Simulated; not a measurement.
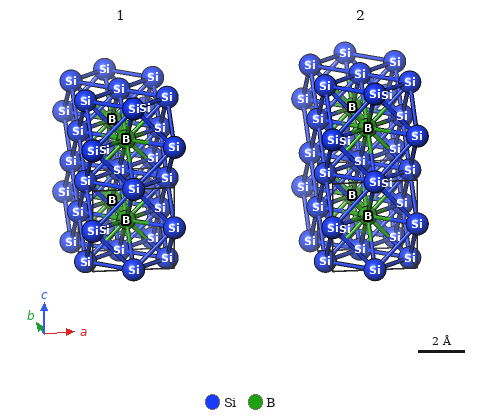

Two geometries of crystalline Si$_{3}$B (a generated structure, set up in P4/mmm) (coarse preliminary run), drawn at one scale. One is the start of a relaxation, the other its converged end. Style: ball-and-stick. Shown: the cell of the calculation, repeated 1 × 2 × 2 with one cell outlined, slightly off an axis.

Computed with DFT PBE, scalar-relativistic, plane waves, PAW. (plane-wave cutoff 420 eV; k-point mesh 4 × 4 × 4; occupations gaussian; smearing width 0.1 eV; no spin polarisation; cell and atoms relaxed; force threshold 0.04 eV/Å; at most 70 steps)

**Which one is relaxed?**

Structure 1 is the relaxed one. The energy falls by 109 meV per atom in 4 accepted moves (5 points after the start). All forces vanish by symmetry, so only the cell relaxes. The pressure goes from −11.42 to −0.06 GPa. The SCF was repeated once at an unchanged geometry on a basis and grid sized afresh for the cell, which shifted the energy by 0.4 meV per atom at most. The atoms keep their places relative to the cell (all moves are under 0.005 Å). Cell: a = b 3.776 → 3.647 Å (−3.4 %), c 3.985 → 3.650 Å (−8.4 %). Volume −14.5 %. Among the contacts that change: Si–Si 2.745 → 2.580 Å, B–Si 2.745 → 2.580 Å, B–Si 2.670 → 2.579 Å, Si–Si 2.670 → 2.579 Å. The space group (tolerance 0.01 Å) goes from P4/mmm (No. 123) to Pm-3m (No. 221).

Limits of the set-up: the k-point mesh may be coarse for a cell with partly filled bands.

The PBE cell relaxation behind this (4 atoms in its input) took 12 s (wall time) on one thread of Intel Xeon at 2.7 GHz, with a peak memory of 0.33 GiB. The command was `dft run input.yaml --threads 1 --pin off --max-ram 2560MiB --backend cpu --events-out ev --progress --plain --runs-dir out`. The host was shared, so the time is rough. The program was a development build.
